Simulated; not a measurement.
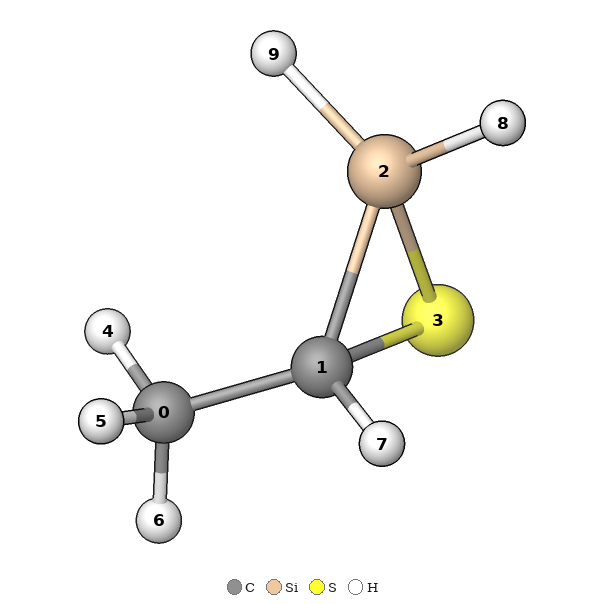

The structure as it stands in the input. Atoms are numbered from 0, in the order of the input.

The calculation was set up as follows.

```yaml
crystal:
  periodic: [false, false, false]
  atoms:
    - {symbol: C, position_ang: [-0.831432, 0.810260, -0.741394]}
    - {symbol: C, position_ang: [-0.431754, -0.389728, 0.076442]}
    - {symbol: Si, position_ang: [1.222377, -0.563982, 0.874340]}
    - {symbol: S, position_ang: [0.632433, -1.658994, -0.800651]}
    - {symbol: H, position_ang: [0.035884, 1.279928, -1.209611]}
    - {symbol: H, position_ang: [-1.320073, 1.553690, -0.104434]}
    - {symbol: H, position_ang: [-1.530660, 0.534626, -1.535453]}
    - {symbol: H, position_ang: [-1.262919, -0.882686, 0.576832]}
    - {symbol: H, position_ang: [1.361690, -1.260200, 2.172930]}
    - {symbol: H, position_ang: [2.207452, 0.525885, 0.693900]}
basis:
  gaussian: {orbitals: "6-31G*"}
hamiltonian: {xc: {name: BLYP}, dispersion: d3bjatm}
md: {timestep: 0.5 fs, n_steps: 20, ensemble: nvt_langevin, temperature: 500, initial_velocities: maxwell_boltzmann, friction: 0.01, seed: 283}
```

It was started with:

```sh
dft run in.yaml --threads 2 --pin off --events-out ev --progress --plain --max-ram 4352MiB
```

What the program printed (its end):

```
mean field -20881.65548941 eV, -767.3866851415 hartree, gradient 3.0e-5 eV, S^2 0.000000; 1 other end points of the search recorded, 0 dependent functions left out
the calculation of the forces begins
reference -20881.65580690 eV, -767.3866968088 hartree; 24, 24 occupied and 56, 56 virtual orbitals, 1014 factors
md step    20: t =    10.00 fs  T =   263.4 K  F+E_penalty+E_count = -20882.16909659 eV  E_kin = 0.340434 eV  (30 SCF iters)
Total energy: -20882.16941408 eV, -767.4055715245 hartree
Atom 0 at    -0.914847     0.821437    -0.769804 Å, force    -0.158538    -0.145304    -0.128668 eV/Å
Atom 1 at    -0.528601    -0.430581     0.032632 Å, force     2.287291     1.863791    -0.128642 eV/Å
Atom 2 at     1.267186    -0.593831     0.886582 Å, force    -1.055889     0.248833     1.806253 eV/Å
Atom 3 at     0.668514    -1.630907    -0.768294 Å, force    -0.533841    -1.240590    -1.663483 eV/Å
Atom 4 at    -0.089524     1.355631    -1.242153 Å, force     0.482411     0.008884    -0.015994 eV/Å
Atom 5 at    -1.416206     1.530353    -0.092678 Å, force    -0.118088     0.058787     0.041223 eV/Å
Atom 6 at    -1.616365     0.574557    -1.589904 Å, force    -0.070093    -0.070499     0.110073 eV/Å
Atom 7 at    -1.404008    -0.772106     0.521763 Å, force    -0.753691    -1.264482     0.766904 eV/Å
Atom 8 at     1.304626    -1.391011     2.197225 Å, force     0.009664     0.349602    -0.523142 eV/Å
Atom 9 at     2.371031     0.405561     0.903694 Å, force    -0.089226     0.190978    -0.264524 eV/Å
Dipole moment:    -0.066435     0.282480     0.169176 e Å
```

The run converged.

Cost: the calculation behind this (10 atoms in its input) needed 34 s on 2 threads of Arm Neoverse V1. The host was shared with other jobs. The program was a development build.
